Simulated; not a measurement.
# Transmission over the surface Brillouin zone: Σ5(210) grain boundary in fcc Ag with Pd (substitutional)

Electrons pass Σ5(210) grain boundary in fcc Ag with Pd (substitutional) along the stacking direction (PBE). Each point is one wave vector in the plane, which is kept on the way through; one spin is counted, at the Fermi level. The mesh has 18 × 18 points. The cell repeats in the plane, so there is one such atom to every 19 Å².

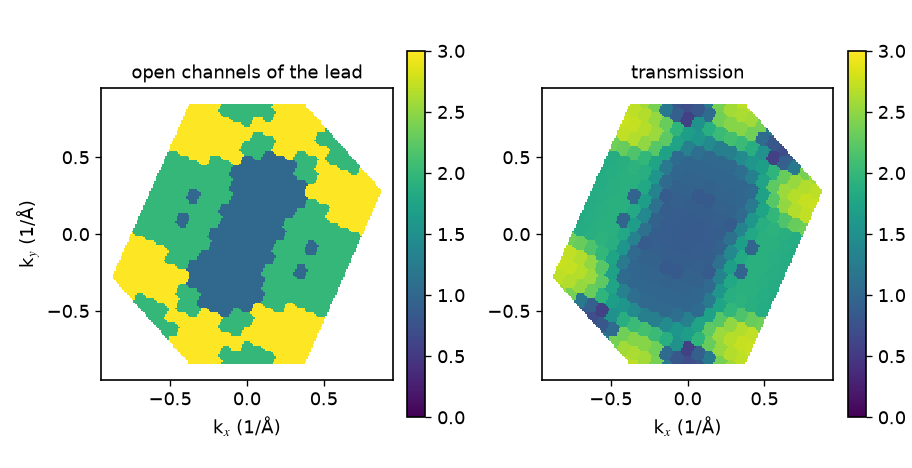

Averaged over the zone the lead offers 2.14 channels a cell and 1.6 pass, 76 %.

Values given without a source come from calculations.

Cost of the run (SCF and transmission, PBE, Ag46Pd, 47 atoms, k-mesh 7×7×1, cutoff 420 eV): 6.8 min of wall time on 4 threads of Intel Xeon 6975P-C (Granite Rapids), shared host.
